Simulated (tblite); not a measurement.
## Run report: C$_{7}$H$_{15}$NSi, geometry relaxation (part 1 of 2)

The run: geometry relaxation of C$_{7}$H$_{15}$NSi. Method and program: GFN2-xTB geometry optimisation, gas phase (tblite 0.8.0).

It belongs to a series of runs on one base structure; here: constitutional isomer.

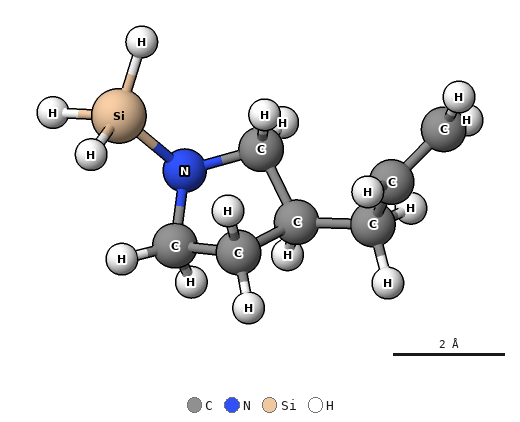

Figure 1. The input geometry (ball-and-stick view, seen at a tilt).

The input
```
{"job": {"kind": "relax", "xc": "GFN2-xTB", "basis": "xTB"}, "charge": 0, "multiplicity": 1}
C      3.323400     0.698800    -0.723500
C      2.403400     0.480900     0.242600
C      1.769100    -0.847200     0.258900
C      0.317000    -0.907100     0.109700
C     -0.502700    -0.203800     1.208300
C     -1.854600    -0.710300     0.666100
N     -1.739400    -0.353300    -0.732600
Si    -2.675500     1.124400    -0.977500
C     -0.323900    -0.241300    -1.066400
H      3.515700    -0.083300    -1.438900
H      3.817300     1.675300    -0.758800
H      2.203800     1.264000     0.973500
H      2.263200    -1.481300    -0.497300
H      2.050900    -1.309300     1.242200
H     -0.078100    -1.947700     0.112000
H     -0.484100     0.875600     1.020000
H     -0.278800    -0.523600     2.214100
H     -1.781700    -1.820800     0.725100
H     -2.697500    -0.289100     1.206600
H     -2.907900     1.815900     0.320400
H     -4.043800     0.686500    -1.398300
H     -2.149000     2.048500    -1.954200
H     -0.023900     0.847200    -1.078200
H     -0.134700    -0.779300    -1.999500
```

The first line tells a small driver script what to run in tblite; the rest is the geometry in Å.

Command:
```bash
OMP_NUM_THREADS=1 python <driver script> task.json out
```

Log
```
step      E/eV     max force
  0    -741.53168    2.547
  1    -741.80748    2.094
  2    -741.92161    0.832
  3    -742.02441    0.656
  4    -742.13072    0.665
  5    -742.17518    0.450
  6    -742.21938    0.452
  7    -742.25041    0.405
  8    -742.27675    0.388
  9    -742.30241    0.370
 10    -742.33541    0.361
 11    -742.37610    0.510
 12    -742.42164    0.515
 13    -742.46169    0.358
 14    -742.48899    0.453
 15    -742.51029    0.379
 16    -742.53044    0.269
 17    -742.54832    0.277
 18    -742.56197    0.278
 19    -742.57205    0.291
 20    -742.58234    0.226
 21    -742.59339    0.223
 22    -742.60386    0.210
 23    -742.61385    0.206
 24    -742.62419    0.216
 25    -742.63496    0.220
 26    -742.64564    0.214
 27    -742.65470    0.175
 28    -742.66208    0.162
 29    -742.66897    0.192
 30    -742.67531    0.175
 31    -742.68013    0.169
 32    -742.68398    0.170
 33    -742.68857    0.170
 34    -742.69641    0.161
 35    -742.70074    0.148
 36    -742.70619    0.140
 37    -742.70957    0.133
 38    -742.71325    0.122
 39    -742.71685    0.108
 40    -742.71985    0.110
 41    -742.72178    0.113
 42    -742.72336    0.100
 43    -742.72523    0.091
 44    -742.72731    0.099
 45    -742.72906    0.087
 46    -742.73026    0.132
 47    -742.73141    0.091
 48    -742.73296    0.079
 49    -742.73436    0.063
 50    -742.73535    0.067
 51    -742.73621    0.060
 52    -742.73710    0.067
 53    -742.73796    0.071
 54    -742.73854    0.041
 55    -742.73892    0.042
 56    -742.73933    0.043
 57    -742.73994    0.059
 58    -742.74071    0.063
 59    -742.74149    0.064
 60    -742.74219    0.064
 61    -742.74293    0.056
 62    -742.74374    0.060
 63    -742.74453    0.056
 64    -742.74519    0.054
 65    -742.74577    0.062
 66    -742.74642    0.065
 67    -742.74720    0.060
 68    -742.74806    0.060
 69    -742.74892    0.061
 70    -742.74980    0.059
 71    -742.75067    0.071
 72    -742.75151    0.056
 73    -742.75225    0.054
 74    -742.75294    0.047
 75    -742.75368    0.053
 76    -742.75448    0.051
 77    -742.75524    0.048
 78    -742.75587    0.043
 79    -742.75635    0.044
 80    -742.75680    0.040
 81    -742.75727    0.050
 82    -742.75778    0.046
 83    -742.75827    0.035
 84    -742.75852    0.032
 85    -742.75878    0.027
 86    -742.75905    0.029
 87    -742.75935    0.040
 88    -742.75961    0.029
 89    -742.75980    0.030
 90    -742.75994    0.028
 91    -742.76007    0.026
 92    -742.76019    0.023
 93    -742.76032    0.025
 94    -742.76046    0.030
 95    -742.76062    0.036
 96    -742.76081    0.038
 97    -742.76102    0.027
 98    -742.76124    0.027
 99    -742.76146    0.032
100    -742.76170    0.032
101    -742.76196    0.040
102    -742.76225    0.035
103    -742.76249    0.029
104    -742.76269    0.029
105    -742.76287    0.033
106    -742.76304    0.048
107    -742.76320    0.027
108    -742.76333    0.023
109    -742.76344    0.023
110    -742.76354    0.025
111    -742.76366    0.023
112    -742.76378    0.029
113    -742.76390    0.027
114    -742.76404    0.028
115    -742.76420    0.028
116    -742.76438    0.031
117    -742.76456    0.027
118    -742.76472    0.023
119    -742.76485    0.023
120    -742.76496    0.033
121    -742.76506    0.031
122    -742.76518    0.023
123    -742.76534    0.025
124    -742.76552    0.037
125    -742.76572    0.046
126    -742.76593    0.043
127    -742.76617    0.030
128    -742.76640    0.031
129    -742.76661    0.037
130    -742.76677    0.031
131    -742.76692    0.027
132    -742.76705    0.027
133    -742.76719    0.027
134    -742.76730    0.025
135    -742.76742    0.024
136    -742.76755    0.023
137    -742.76770    0.028
138    -742.76784    0.030
139    -742.76796    0.025
140    -742.76808    0.024
141    -742.76820    0.026
142    -742.76831    0.023
143    -742.76839    0.016
144    -742.76844    0.016
145    -742.76848    0.019
146    -742.76852    0.025
147    -742.76857    0.021
148    -742.76861    0.012
149    -742.76864    0.013
150    -742.76868    0.015
151    -742.76873    0.020
152    -742.76879    0.017
153    -742.76886    0.018
154    -742.76896    0.018
155    -742.76910    0.025
156    -742.76929    0.033
157    -742.76955    0.039
158    -742.76989    0.042
159    -742.77039    0.049
160    -742.77125    0.068
161    -742.77210    0.106
162    -742.77358    0.125
163    -742.77566    0.093
164    -742.77713    0.184
165    -742.77880    0.133
166    -742.77986    0.120
167    -742.78156    0.099
168    -742.78437    0.095
169    -742.78613    0.175
170    -742.78835    0.116
171    -742.78986    0.240
172    -742.79237    0.094
173    -742.79373    0.086
174    -742.79507    0.082
175    -742.79654    0.060
176    -742.79737    0.057
177    -742.79827    0.053
178    -742.79870    0.053
179    -742.79905    0.039
180    -742.79937    0.045
181    -742.79968    0.046
182    -742.79992    0.031
183    -742.80010    0.029
184    -742.80027    0.034
185    -742.80049    0.034
186    -742.80069    0.030
187    -742.80084    0.024
188    -742.80097    0.022
189    -742.80110    0.023
190    -742.80126    0.022
191    -742.80144    0.024
192    -742.80163    0.024
193    -742.80183    0.025
194    -742.80202    0.032
195    -742.80219    0.044
196    -742.80235    0.033
197    -742.80251    0.024
198    -742.80268    0.027
199    -742.80285    0.034
200    -742.80300    0.035
201    -742.80320    0.035
202    -742.80336    0.019
203    -742.80346    0.018
204    -742.80352    0.017
205    -742.80357    0.016
206    -742.80366    0.016
207    -742.80375    0.019
208    -742.80385    0.027
209    -742.80397    0.030
210    -742.80415    0.036
211    -742.80442    0.039
212    -742.80478    0.040
213    -742.80522    0.045
214    -742.80576    0.049
215    -742.80650    0.055
216    -742.80746    0.063
217    -742.80838    0.075
218    -742.80836    0.146
219    -742.80964    0.040
220    -742.81002    0.047
221    -742.81055    0.041
222    -742.81093    0.041
223    -742.81117    0.034
224    -742.81134    0.026
225    -742.81144    0.031
226    -742.81154    0.029
227    -742.81163    0.022
228    -742.81169    0.016
229    -742.81172    0.016
230    -742.81178    0.013
231    -742.81180    0.008
```

Trajectory as extended XYZ (Å, eV, eV/Å), 9 of the 232 frames kept, from step=0 to step=231
```
24
Properties=species:S:1:pos:R:3:forces:R:3 step=0 energy=-741.53168
C     3.3234    0.6988   -0.7235   -1.0420   0.7710   1.4770
C     2.4034    0.4809    0.2426    1.6050   0.8400  -1.7910
C     1.7691   -0.8472    0.2589    1.8460  -1.2090   1.1780
C     0.3170   -0.9071    0.1097   -1.2900  -0.1460   0.9280
C    -0.5027   -0.2038    1.2083   -0.5670  -0.6610  -0.6410
C    -1.8546   -0.7103    0.6661    1.1430  -0.5860   0.7790
N    -1.7394   -0.3533   -0.7326   -1.5620   1.7950  -0.5430
Si   -2.6755    1.1244   -0.9775   -1.1450  -0.7320   0.0520
C    -0.3239   -0.2413   -1.0664    0.0010   0.4640  -0.3400
H     3.5157   -0.0833   -1.4389    0.2680   0.3760  -0.0790
H     3.8173    1.6753   -0.7588   -0.0050  -0.6930  -0.3070
H     2.2038    1.2640    0.9735   -0.1910  -0.4960  -0.1460
H     2.2632   -1.4813   -0.4973   -0.2110   0.2110   0.0760
H     2.0509   -1.3093    1.2422   -0.3030   0.1090  -0.4270
H    -0.0781   -1.9477    0.1120    0.9600   0.2170  -0.1130
H    -0.4841    0.8756    1.0200    0.2300  -0.1830   0.7000
H    -0.2788   -0.5236    2.2141    0.0840   0.1830   0.2410
H    -1.7817   -1.8208    0.7251   -0.9290   0.4860   0.3400
H    -2.6975   -0.2891    1.2066   -0.1990  -0.2930  -0.2920
H    -2.9079    1.8159    0.3204    0.2100   0.0810  -0.3220
H    -4.0438    0.6865   -1.3983    0.5270   0.0370   0.0940
H    -2.1490    2.0485   -1.9542    0.3070   0.0620  -0.1430
H    -0.0239    0.8472   -1.0782    0.1970  -1.0680  -0.5980
H    -0.1347   -0.7793   -1.9995    0.0660   0.4350  -0.1210
24
Properties=species:S:1:pos:R:3:forces:R:3 step=29 energy=-742.66897
C     3.3077    0.9012   -0.7614   -0.0320  -0.0060   0.0240
C     2.3748    0.5630    0.1083   -0.0700  -0.0370   0.0400
C     1.8535   -0.8309    0.2429   -0.0870  -0.1250   0.0390
C     0.3367   -1.0295    0.1899   -0.1290  -0.0190  -0.1410
C    -0.4672   -0.5822    1.4145    0.0170  -0.0460  -0.0800
C    -1.8680   -0.5430    0.8099    0.0100   0.0730  -0.0480
N    -1.6620    0.1018   -0.4656   -0.0010   0.0710  -0.0680
Si   -2.7458    1.2498   -1.1307    0.0660   0.0460   0.0150
C    -0.3658   -0.3116   -0.9776   -0.0510   0.0800  -0.0720
H     3.6746    0.1921   -1.4827    0.1130  -0.0430  -0.0210
H     3.7528    1.8794   -0.7839   -0.0820   0.0930  -0.0720
H     1.9955    1.2909    0.8098   -0.0280   0.0190   0.0810
H     2.2971   -1.4486   -0.5414    0.0650   0.0100   0.0300
H     2.1755   -1.2222    1.2128    0.1410  -0.0310   0.0020
H     0.1595   -2.1060    0.0772    0.0450  -0.0050   0.0080
H    -0.1555    0.4055    1.7541   -0.0720   0.0200  -0.0540
H    -0.3853   -1.2865    2.2379    0.0190  -0.0270   0.0850
H    -2.2310   -1.5756    0.6681   -0.0250   0.0850   0.0460
H    -2.6047    0.0072    1.3901    0.0050   0.0240   0.1260
H    -3.0745    2.2743   -0.1251    0.0270  -0.0540   0.0200
H    -4.0138    0.6349   -1.5522    0.0090  -0.0630  -0.0140
H    -2.0971    1.8836   -2.2797    0.0560  -0.1030   0.0530
H     0.2102    0.5597   -1.3049   -0.0200  -0.0130  -0.0090
H    -0.4790   -0.9877   -1.8357    0.0240   0.0510   0.0070
24
Properties=species:S:1:pos:R:3:forces:R:3 step=58 energy=-742.74071
C     3.1752    0.9836   -0.7286   -0.0070  -0.0010  -0.0090
C     2.2497    0.5359    0.0981    0.0020  -0.0210   0.0380
C     1.8544   -0.9010    0.2204   -0.0400  -0.0220   0.0050
C     0.3368   -1.1211    0.1528   -0.0330   0.0000   0.0380
C    -0.4100   -0.6949    1.4227   -0.0310   0.0240   0.0240
C    -1.8056   -0.3872    0.8911    0.0000   0.0140   0.0180
N    -1.5474    0.2609   -0.3713    0.0010   0.0080   0.0110
Si   -2.6779    1.2519   -1.1859   -0.0330  -0.0540   0.0030
C    -0.3604   -0.3245   -0.9676   -0.0190  -0.0120  -0.0070
H     3.7084    0.3230   -1.3930    0.0060   0.0090  -0.0060
H     3.4399    2.0253   -0.7755    0.0260   0.0280  -0.0140
H     1.7327    1.2227    0.7544    0.0050   0.0100   0.0030
H     2.3413   -1.4814   -0.5661    0.0010   0.0250  -0.0140
H     2.2093   -1.2815    1.1841   -0.0030  -0.0250  -0.0110
H     0.1490   -2.1888   -0.0009    0.0450  -0.0060  -0.0240
H     0.0306    0.2092    1.8424   -0.0080   0.0100  -0.0150
H    -0.4097   -1.4706    2.1880    0.0000   0.0060  -0.0270
H    -2.3778   -1.3200    0.7589    0.0290   0.0020  -0.0140
H    -2.3844    0.2700    1.5417    0.0160   0.0180   0.0050
H    -3.0975    2.2944   -0.2447   -0.0110  -0.0150   0.0140
H    -3.8803    0.5298   -1.6493    0.0350   0.0290  -0.0030
H    -1.9596    1.7876   -2.3381    0.0130   0.0290  -0.0120
H     0.2831    0.4739   -1.3478    0.0120  -0.0050   0.0030
H    -0.6114   -0.9776   -1.8113   -0.0050  -0.0480  -0.0060
24
Properties=species:S:1:pos:R:3:forces:R:3 step=87 energy=-742.75935
C     3.1344    1.0340   -0.6989   -0.0030   0.0080  -0.0060
C     2.2317    0.5376    0.1260    0.0120   0.0090  -0.0010
C     1.8440   -0.9055    0.1753    0.0130   0.0010   0.0050
C     0.3306   -1.1479    0.1649   -0.0130  -0.0080   0.0030
C    -0.3921   -0.6817    1.4361   -0.0050   0.0010   0.0220
C    -1.7766   -0.3061    0.9189    0.0040  -0.0140   0.0170
N    -1.4998    0.3055   -0.3583   -0.0060  -0.0070   0.0200
Si   -2.6330    1.2564   -1.2176    0.0290   0.0200   0.0190
C    -0.4060   -0.4174   -0.9767   -0.0230   0.0060   0.0070
H     3.6456    0.4149   -1.4186    0.0060  -0.0010   0.0000
H     3.4095    2.0752   -0.6886   -0.0180  -0.0020  -0.0100
H     1.7370    1.1856    0.8359    0.0020   0.0140   0.0010
H     2.2950   -1.4279   -0.6711    0.0030  -0.0010  -0.0060
H     2.2487   -1.3473    1.0919    0.0070  -0.0020   0.0150
H     0.1744   -2.2255    0.0543   -0.0190  -0.0200   0.0020
H     0.0910    0.1988    1.8570    0.0090   0.0120  -0.0180
H    -0.4255   -1.4567    2.1999   -0.0020  -0.0110   0.0060
H    -2.3970   -1.2103    0.8110    0.0060   0.0080  -0.0020
H    -2.3050    0.3953    1.5668    0.0110  -0.0180  -0.0190
H    -3.2241    2.1432   -0.2134    0.0060  -0.0030  -0.0250
H    -3.7153    0.4965   -1.8698   -0.0140   0.0030  -0.0250
H    -1.8581    1.9546   -2.2423   -0.0050   0.0060   0.0130
H     0.2478    0.2911   -1.4919   -0.0020  -0.0020   0.0010
H    -0.7692   -1.1428   -1.7165    0.0050   0.0030  -0.0190
```

Run time: the GFN2-xTB geometry optimisation behind this (24 atoms in its input) took 3.6 s of wall time on one thread of Arm Neoverse N1, with a peak memory of 0.18 GiB. The host was shared, so the time is rough.
